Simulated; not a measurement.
# How the atoms of VSe₂ vibrate

A single layer of VSe₂ with a hexagonal cell, 3.2 Å from its lowest to its highest nuclei; a = 3.230 Å in the plane. Drawn are two of the zone-centre modes. The arrows give direction and relative size of each atom's displacement. Modes computed with LDA by linear response.

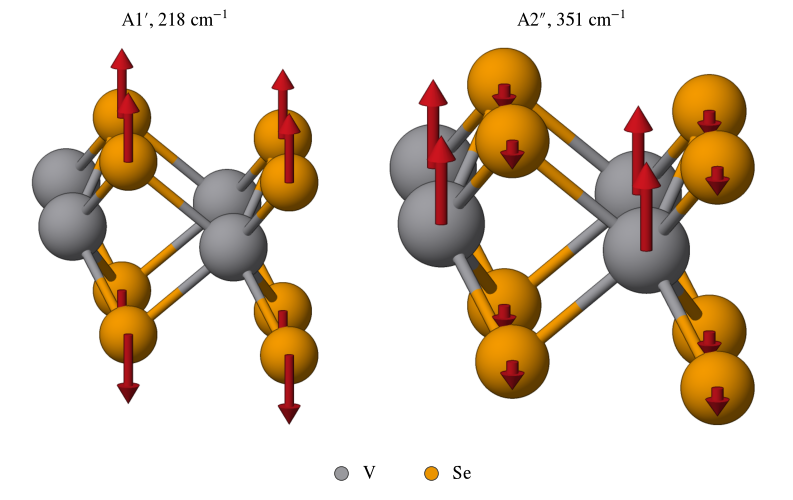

The A1′ mode at 218 cm⁻¹: only Se atoms move. The A2″ mode at 351 cm⁻¹: V has 76 % of the kinetic energy.

The run is spin-polarised and ferromagnetic; other magnetic orders weren't compared here.

Measured cost: 3.2 min on 8 threads of AMD EPYC 9R45 (Zen 5), overloaded host (DFPT phonons, LDA, spin-polarised, VSe2, 3 atoms, k-mesh 18×18×1, cutoff 420 eV).
